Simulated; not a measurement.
# Correcting a cheap level on N-containing molecules

The vertical ionisation energy (cation less neutral) in eV of 7 N-containing molecules: x at B2PLYP/def2-TZVPP, y at CCSD(T)/def2-TZVPP. Shapes, held fixed at every level: PBE0-D4/def2-TZVP. Flexible molecules stand in one conformer, not always the lowest. Programs: an electronic-structure code.

| molecule | x (eV) | y (eV) |
| --- | --- | --- |
| CH5N (methylamine) | 9.60 | 9.64 |
| GaH3(NH3) | 9.96 | 10.12 |
| CH4N2O (urea) | 10.09 | ? |
| CH3NO (formamide) | 10.32 | 10.29 |
| HOCN (cyanic acid) | 12.06 | 12.07 |
| NF3 (nitrogen trifluoride) | 13.39 | 13.45 |
| HCN (hydrogen cyanide) | 13.78 | 13.77 |

Q: Fit y = c + s·x to the known rows and predict y for CH4N2O.

A: 
1. Means of the 6 rows: x = 11.5183, y = 11.557.
2. Σ(Δx)² = 16.456, Σ(Δx·Δy) = 16.261, so the slope is 16.261/16.456 = 0.98815.
3. Intercept: 11.557 − (0.98815) × 11.5183 = 0.175. The largest residual of the fit is 0.10.
4. CH4N2O: 0.175 + 0.98815 × 10.09 = 10.15 eV.

CCSD(T)/def2-TZVPP gives 10.09 eV, so the prediction is off by +0.06 eV, within the largest residual. Uncorrected, B2PLYP/def2-TZVPP misses it by 0.00 eV, and the other rows by 0.05 on average. The line makes this one worse. Left out in turn, the other rows are missed by 0.07 eV on average, worse than no correction. Cations run unrestricted. Relativity is left out for Ga. Outer-core shells of Ga are correlated, in sets that cover them unevenly.

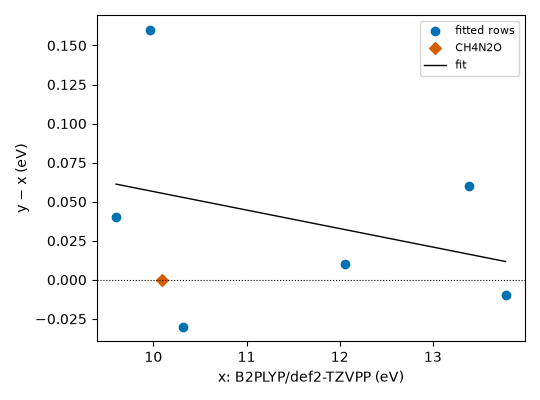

The correction y − x against x, with the fitted line and the withheld molecule.

Time and hardware: 14 timed runs behind this (inputs of 3 to 8 atoms) took 0.45 to 29 s of wall time each (median 2.6 s), on 2 to 4 threads of various AMD EPYC and Arm Neoverse processors (where recorded). Launch command of the longest: `dft run in.yaml --threads 4 --pin off --events-out ev --progress --plain --max-ram 10444MiB`. Some hosts were shared with other jobs. The program was a development build.
